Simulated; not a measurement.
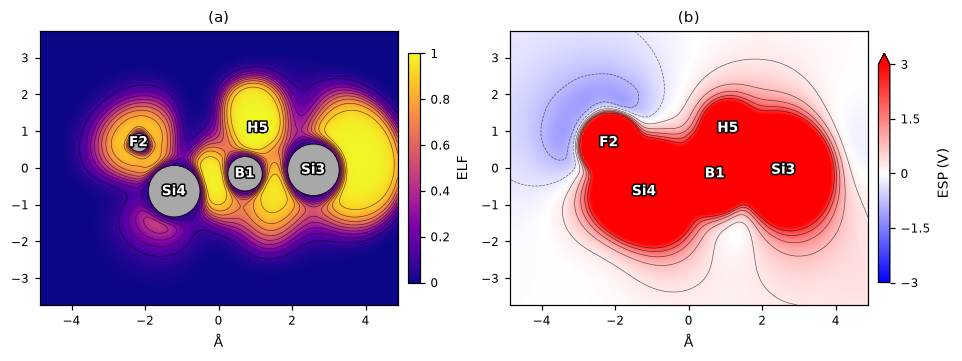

BFH3Si2 (doublet). (a) electron localisation function; (b) electrostatic potential on the plane of atoms B1, Si4 and F2. Grey discs cover the atomic cores in the ELF map.

Geometry: PBE0-D3(BJ)/def2-SVP.

Computed with an electronic-structure code, isolated molecule in a Gaussian basis; Kohn-Sham density functional theory, functional PBE0.

The calculation's input:

```
basis:
  gaussian: {orbitals: def2-TZVPD}
crystal:
  periodic: [false, false, false]
  atoms:
    - {symbol: B, position_ang: [-2.325635, 1.097613, 1.398649]}
    - {symbol: F, position_ang: [-0.812898, 1.113164, -1.200897]}
    - {symbol: Si, position_ang: [-3.528439, 1.595368, 2.730910]}
    - {symbol: Si, position_ang: [-0.936665, 0.314349, 0.217802]}
    - {symbol: H, position_ang: [-3.083453, 2.044896, 0.950913]}
    - {symbol: H, position_ang: [0.404206, 0.365907, 0.873449]}
    - {symbol: H, position_ang: [-1.268796, -1.107458, -0.099616]}
magnetization: {spin_polarized: true, initial_magnetization: 1}
hamiltonian: {xc: {name: PBE0}}
output: {forces: true, orbitals: {seedname: orbitals}}
```

Run with:

```sh
dft run input.yaml --threads 1 --pin off --max-ram 2610MiB --events-out events.jsonl --progress --plain --runs-dir runs
```

> Interpret the plot.

- The section cuts through B, F, Si and H sites.
- Si–F (1.63 Å): the ELF peaks at about 0.85 in the valence shell of F, 0.6 Å from its nucleus, and is about 0.55 at the midpoint.
- Si–B (1.86 Å): the ELF peaks at about 0.90 between the atoms, as expected for a covalent bond.
- B–H (1.29 Å): the ELF climbs to about 1 towards the hydrogen, as it does in any bond to H.
- Si–B (1.98 Å): the ELF peaks at about 1 between the atoms, as expected for a covalent bond.
- The ELF also peaks beside Si3 and F2, away from the bonds: non-bonding electrons, paired or unpaired.
- Outside the dense part of the molecule the potential is most negative (−1.1 V) near F2.

Timing: the run behind this (7 atoms in its input) took 13 s on one thread of Intel Xeon 6975P-C (Granite Rapids). The host was shared, so the time is rough. The program was a development build.
